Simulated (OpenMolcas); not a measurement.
How methods differ on SnH2F (SMILES [F][SnH2])

SnH2F has 4 atoms, charge 0, and is taken as a doublet. As SMILES, `[F][SnH2]`. Geometry: relaxed at PBE0-D4/def2-TZVP.

Quantity: the dipole moment, in D. The values are calculated.

| level | kind | program | value (D) | CPU time |
| --- | --- | --- | --- | --- |
| UHF/def2-TZVPP (core potential) | Hartree–Fock | OpenMolcas | 3.08 | 17 s |
| UBLYP/def2-TZVPP (core potential) | GGA | OpenMolcas | 2.50 | 45 s |
| UPBE/def2-TZVPP (core potential) | GGA | OpenMolcas | 2.48 | 46 s |
| U-r2SCAN/def2-TZVPP (core potential) | meta-GGA | OpenMolcas | 2.60 | 59 s |
| UM06-L/def2-TZVPP (core potential) | meta-GGA | OpenMolcas | 2.56 | 51 s |
| UTPSS/def2-TZVPP (core potential) | meta-GGA | OpenMolcas | 2.49 | 58 s |
| UM06-2X/def2-TZVPP (core potential) | hybrid meta-GGA | OpenMolcas | 2.92 | 50 s |
| UPBE0/def2-TZVPP (core potential) | global hybrid | OpenMolcas | 2.70 | 44 s |

The values span 2.48 to 3.08 D. Magnitudes only. Times are those of the runs behind each value, whatever else they computed, on shared processors: orders of magnitude only.

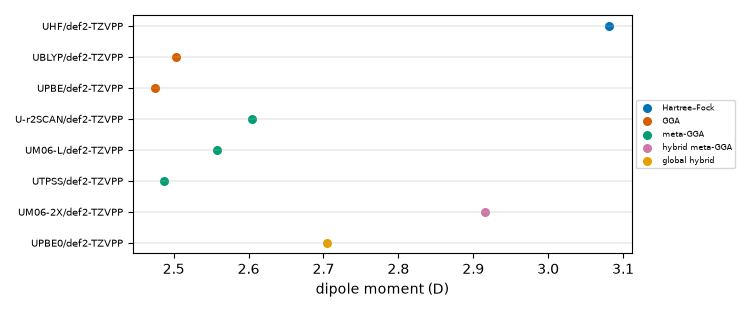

The values of the table, level by level.

Hardware used for the timed runs behind this: one thread of Arm Neoverse V2. The hosts were shared with other jobs.
